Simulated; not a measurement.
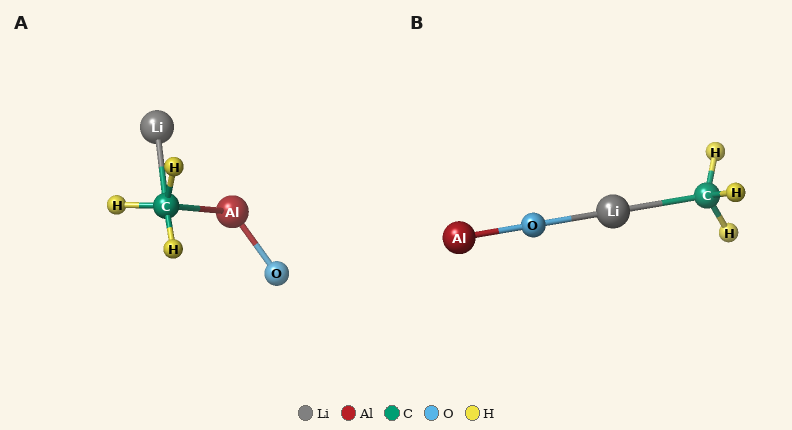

2 stationary structures of one formula. The species has charge −1 and is a spin singlet. Geometries: PBE0-D4/def2-TZVPD. Electronic energies: B3LYP-D4/def2-TZVPPD, without zero-point energy. No frequency run is at hand to confirm each as a minimum. Each is one conformer, not always the lowest.

> Rank them by energy, lowest first.

B is lowest; A lies 49.0 kcal/mol above it (Cs).

Give E(B) − E(A) in kcal/mol at these levels too: PBE-D4/def2-TZVPPD; RHF-CCSD(T) (frozen core)/def2-TZVPPD; PBE0-D4/def2-TZVPD; PBE0-D4/def2-TZVPPD; B3LYP-D4/def2-TZVPPD; r2SCAN-D4/def2-TZVPPD; ωB97M-V/def2-TZVPPD.

```json
{"level": "PBE-D4/def2-TZVPPD", "E(B) − E(A) (kcal/mol)": "−40.4"}
{"level": "RHF-CCSD(T) (frozen core)/def2-TZVPPD", "E(B) − E(A) (kcal/mol)": "−46.4"}
{"level": "PBE0-D4/def2-TZVPD", "E(B) − E(A) (kcal/mol)": "−44.2"}
{"level": "PBE0-D4/def2-TZVPPD", "E(B) − E(A) (kcal/mol)": "−44.2"}
{"level": "B3LYP-D4/def2-TZVPPD", "E(B) − E(A) (kcal/mol)": "−49.0"}
{"level": "r2SCAN-D4/def2-TZVPPD", "E(B) − E(A) (kcal/mol)": "−41.5"}
{"level": "ωB97M-V/def2-TZVPPD", "E(B) − E(A) (kcal/mol)": "−51.0"}
```

Time and hardware: 14 timed runs behind this (inputs of 7 atoms) needed 1.6 to 35 s of wall time each (median 3.4 s), on 2 threads of Intel Xeon 6975P-C. Of these: PBE0-D4/def2-TZVPPD (2 runs), 2.1 to 2.2 s each; CCSD(T)/def2-TZVPPD (2 runs), 27 to 35 s each. Each time covers all that its run computed. The hosts were shared, and the program was a development build.
